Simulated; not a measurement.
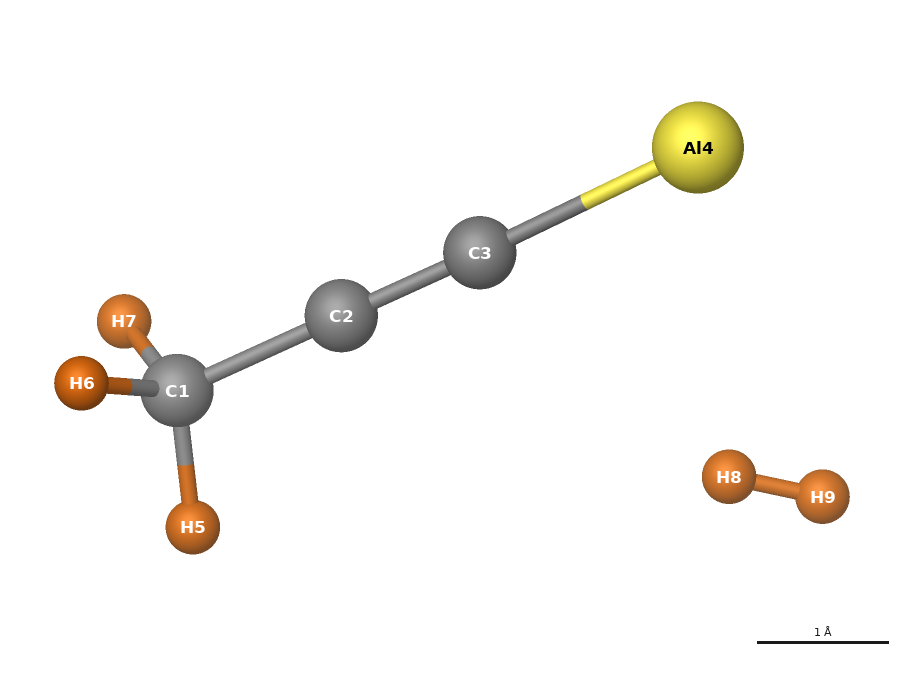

Atoms carry their numbers in the input. The computed structure is the end point of a PBE0-D4/def2-TZVP optimisation. No frequency run is at hand to confirm it as a minimum.

Give the bond lengths.

```tsv
bond	length (Å)
C1–C2	1.447
C1–H5	1.093
C1–H6	1.093
C1–H7	1.093
C2–C3	1.220
C3–Al4	1.951
H8–H9	0.748
```

A run of the PBE0-D4/def2-TZVP calculation behind this (9 atoms in its input) took 59 s of wall time on 2 threads of Intel Xeon Platinum 8488C. The host was shared, and the program was a development build.
